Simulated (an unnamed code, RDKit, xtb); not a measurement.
# C3H7AlClN: which of the isomers drawn lies lowest?, part 2 of 2

Which of a sample of isomers of C3H7AlClN is the most stable in the gas at 298.15 K, and what are its properties? The sample is small against all isomers, and the most stable one of this formula need not be in it.

xtb, the unnamed code and PySCF; isolated molecules. Earlier steps stand in the parts before.

### Step 10. c266a at MP2/def2-TZVPP

File input.yaml:

```yaml
crystal:
  periodic: [false, false, false]
  atoms:
    - symbol: C
      position_ang: [-2.377207, -0.823592, -0.205949]
    - symbol: C
      position_ang: [-1.629095, -0.412454, 0.669707]
    - symbol: C
      position_ang: [-1.124545, 1.620810, 3.307415]
    - symbol: Al
      position_ang: [-0.447598, 0.281976, 2.044552]
    - symbol: Cl
      position_ang: [0.979299, -1.148332, 2.811099]
    - symbol: N
      position_ang: [0.836922, 1.322299, 0.811969]
    - symbol: H
      position_ang: [-3.039816, -1.195744, -0.966647]
    - symbol: H
      position_ang: [-0.323918, 2.080717, 3.913174]
    - symbol: H
      position_ang: [-1.829477, 1.157488, 4.019806]
    - symbol: H
      position_ang: [-1.677696, 2.435543, 2.806474]
    - symbol: H
      position_ang: [0.367712, 2.080704, 0.308987]
    - symbol: H
      position_ang: [1.629945, 1.724631, 1.319308]
    - symbol: H
      position_ang: [1.219140, 0.683647, 0.108404]
basis:
  gaussian:
    orbitals: def2-TZVPP
correlation:
  method: mp2
  frozen_orbitals: {Al: 5, "N": 1, C: 1, Cl: 5, H: 0}
```

On the command line:

```
dft run input.yaml --threads 2 --pin off --max-ram 4350MiB --events-out events.jsonl --progress --plain --runs-dir runs
```

Output:

```text
Warning: RAYON_NUM_THREADS=2 ignored (pool sized by the plan → 2); use --threads N
Functional definition: HF
  name "HF"
  exchange = exact_x
  correlation = 0
1795 factors; integrals over basis functions are off by at most 8.1e-4 eV
mean field evaluation 1: about -23770.2953 eV, gradient 4.3e1 eV
mean field evaluation 2: about -23770.5595 eV, gradient 4.3e1 eV
mean field evaluation 4: about -23775.1755 eV, gradient 3.9e0 eV
mean field evaluation 8: about -23775.2373 eV, gradient 3.0e-1 eV
mean field evaluation 16: about -23775.2379 eV, gradient 2.6e-6 eV
mean field -23775.23792343 eV, -873.7238782509 hartree, gradient 2.6e-6 eV, S^2 0.000000; 0 other end points of the search recorded, 0 dependent functions left out
14 core orbitals not correlated: weight in the atoms' cores, before any rotation towards them, 1.000 or more for the frozen orbitals, at most 0.000 for the correlated occupied ones
reference -23775.23792343 eV, -873.7238782509 hartree; 17, 17 occupied and 275, 275 virtual orbitals, 1795 factors
second order -26.56631965 eV of doubles, -0.00000000 eV of singles
Total energy: -23801.80424308 eV, -874.7001724909 hartree
```

Wall time 20 s (2 threads of Intel Xeon at 2.70GHz, shared host); peak memory 0.87 GiB.

### Step 11. c034a at CCSD(T)/def2-SVP

File input.yaml:

```yaml
crystal:
  periodic: [false, false, false]
  atoms:
    - symbol: C
      position_ang: [0.642184, -2.121310, 1.609548]
    - symbol: C
      position_ang: [-0.631041, -1.604165, 0.917393]
    - symbol: C
      position_ang: [-0.645585, -0.152214, 0.769539]
    - symbol: Al
      position_ang: [-0.530134, 3.030025, 0.514121]
    - symbol: Cl
      position_ang: [1.423071, 3.346477, 1.377925]
    - symbol: "N"
      position_ang: [-0.629114, 0.996449, 0.666127]
    - symbol: H
      position_ang: [0.590274, -3.216593, 1.688266]
    - symbol: H
      position_ang: [1.541952, -1.856321, 1.035897]
    - symbol: H
      position_ang: [0.741384, -1.704440, 2.622103]
    - symbol: H
      position_ang: [-0.741408, -2.036793, -0.091377]
    - symbol: H
      position_ang: [-1.535620, -1.884629, 1.483105]
    - symbol: H
      position_ang: [-0.610130, 3.194903, -1.063688]
    - symbol: H
      position_ang: [-1.755915, 3.437961, 1.438277]
basis:
  gaussian:
    orbitals: def2-SVP
correlation:
  method: ccsd_t
  frozen_orbitals: {Al: 5, "N": 1, C: 1, Cl: 5, H: 0}
```

On the command line:

```
dft run input.yaml --threads 2 --pin off --max-ram 4350MiB --events-out events.jsonl --progress --plain --runs-dir runs
```

Output, cut to the lines that bear on the results:

```text
Warning: RAYON_NUM_THREADS=2 ignored (pool sized by the plan → 2); use --threads N
[... 2 set-up lines as earlier in the session ...]
[...]
1263 factors; integrals over basis functions are off by at most 1.1e-3 eV
[...]
mean field -23763.33179048 eV, -873.2863359352 hartree, gradient 1.2e-6 eV, S^2 0.000000; 0 other end points of the search recorded, 0 dependent functions left out
14 core orbitals not correlated: weight in the atoms' cores, before any rotation towards them, 1.000 or more for the frozen orbitals, at most 0.000 for the correlated occupied ones
reference -23763.33179048 eV, -873.2863359352 hartree; 17, 17 occupied and 96, 96 virtual orbitals, 1263 factors
second order -20.91845317 eV of doubles, -0.00000000 eV of singles
cycle   1  -21.75675547 eV  change   -8.4e-1 eV  update   1.1e-1
[...]
cycle   9  -22.54269240 eV  change   -1.6e-5 eV  update   1.5e-5
perturbative correction -0.70287750 eV, -0.0258302717 hartree
Total energy: -23786.57736038 eV, -874.1405948727 hartree
```

Wall time 25 s (2 threads of Intel Xeon at 2.70GHz, shared host); peak memory 0.75 GiB.

### Step 12. The ranking

Energies in kcal/mol from c266a; G adds the thermal terms to the CCSD(T)/def2-SVP + MP2/def2-TZVPP - MP2/def2-SVP energy. The columns left of the relaxed level are at the tight-binding geometries.

```tsv
label	SMILES	spin	GFN2-xTB	HF/STO-3G	r2SCAN-D4/def2-SVP	B3LYP/def2-SVP	HF/def2-SVP	MP2/def2-SVP	CCSD(T)/def2-SVP + MP2/def2-TZVPP - MP2/def2-SVP	G	share at equilibrium	T1
c266a	C#[C][Al@-]([CH3])([NH3+])[Cl]	singlet	0.0	0.0	0.0	0.0	0.0	0.0	0.0	0.0	100.0 %	0.010
c034a	CCC#[N+][AlH2-][Cl]	singlet	-51.7	-4.5	4.9	0.5	-0.9	1.4	8.0	8.5	< 0.1 %	0.011
c640a	[CH3][N]1[AlH2][CH2][C]1[Cl] ‡	singlet	-16.6	60.8	42.4	44.3	57.3	50.2	54.2	55.6	< 0.1 %	0.012
```

‡ marks the bonded skeleton alone, with all bonds drawn single: no Lewis structure was assigned that passes a check against the bond lengths.

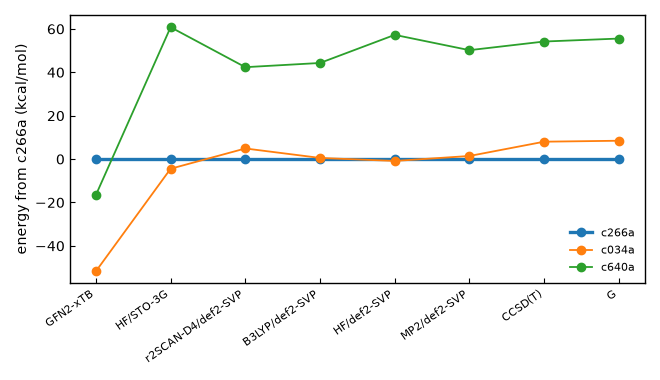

The finalists at each level, measured from c266a.

Lowest found: c266a, `C#[C][Al@-]([CH3])([NH3+])[Cl]`, a singlet. Bond lengths: C1–C2 1.223 Å, C2–Al4 1.941 Å, C3–Al4 1.961 Å, Al4–Cl5 2.161 Å, Al4–N6 2.062 Å, C1–H7 1.075 Å, C3–H8 1.104 Å, C3–H9 1.104 Å, C3–H10 1.105 Å, N6–H11 1.024 Å, N6–H12 1.024 Å, N6–H13 1.024 Å. Some angles: C1–C2–Al4 178.7°, C2–Al4–C3 119.4°, C2–Al4–Cl5 114.6°, C2–Al4–N6 97.8°, C3–Al4–Cl5 116.8°, C3–Al4–N6 104.8°, Cl5–Al4–N6 97.7°, C2–C1–H7 179.2°, Al4–C3–H8 112.8°, Al4–C3–H9 110.5°.

```xyz
13

C    -2.3772   -0.8236   -0.2059
C    -1.6291   -0.4125    0.6697
C    -1.1245    1.6208    3.3074
Al   -0.4476    0.2820    2.0446
Cl    0.9793   -1.1483    2.8111
N     0.8369    1.3223    0.8120
H    -3.0398   -1.1957   -0.9666
H    -0.3239    2.0807    3.9132
H    -1.8295    1.1575    4.0198
H    -1.6777    2.4355    2.8065
H     0.3677    2.0807    0.3090
H     1.6299    1.7246    1.3193
H     1.2191    0.6836    0.1084
```

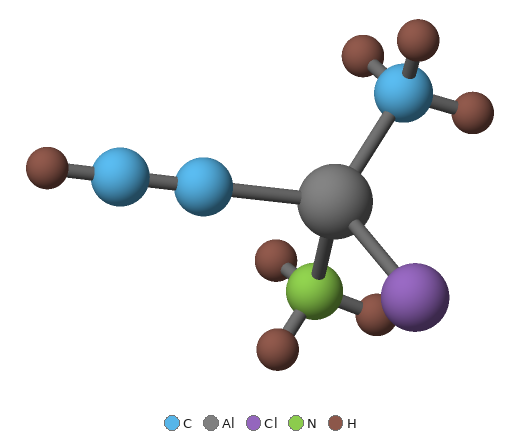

The lowest structure found, seen from a chosen angle (carbon blue, aluminium grey, chlorine purple, nitrogen green, hydrogen brown).

### Step 13. What came out

This closing draws on all 2 parts.

| quantity | value |
| --- | --- |
| lowest structure found | C#[C][Al@-]([CH3])([NH3+])[Cl], singlet |
| next finalist | CCC#[N+][AlH2-][Cl], singlet, 8.5 kcal/mol higher in G |
| share at equilibrium, among the finalists | 100.0 % |
| funnel | 8 starts, 8 minima at GFN2-xTB, 7 screening runs, 3 relaxed, 3 ranked |

The search ends on `C#[C][Al@-]([CH3])([NH3+])[Cl]`. Among the finalists first place is clear (8.5 kcal/mol); structures outside the list aren't covered. r2SCAN-D4/def2-SVP, B3LYP/def2-SVP and MP2/def2-SVP already put its bonding pattern lowest among the structures in one piece; GFN2-xTB, HF/STO-3G and HF/def2-SVP favour the singlet CCC#[N+][AlH2-][Cl]. Lowest found is not proven lowest: the search is finite, and each finalist counts with one conformer. Only 5 drawn patterns were tried, so whole families of isomers are missing, and the result ranks this sample alone.
